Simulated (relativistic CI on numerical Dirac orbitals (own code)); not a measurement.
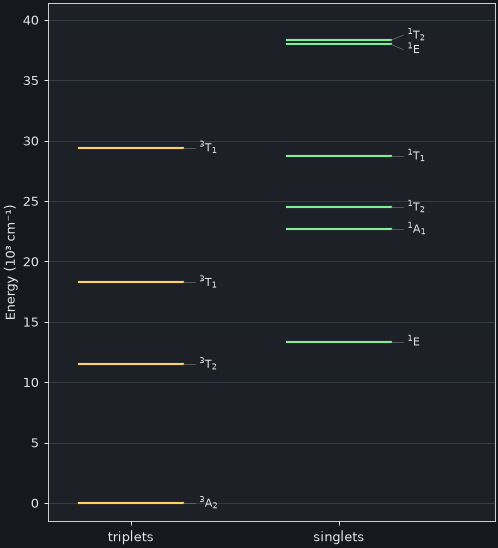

Terms of a d² ion in a cubic field. Parametric ligand-field model of a d shell (Racah B and C, crystal field, no spin-orbit coupling), computed by exact diagonalisation.

Q: Estimate 10Dq, B and C, and say whether the site is octahedral or tetrahedral.

A: Tetrahedral, |10Dq| = 11,500 cm⁻¹, B = 880 cm⁻¹, C = 3,340 cm⁻¹. The ground term is ³A₂, with 2.0 electrons in the e pair. Lowest spin-allowed bands: ³T₂ at 11,500 cm⁻¹, ³T₁ at 18,300 cm⁻¹ and ³T₁ at 29,400 cm⁻¹. Lowest spin-forbidden terms: ¹E at 13,300 cm⁻¹ and ¹A₁ at 22,700 cm⁻¹.
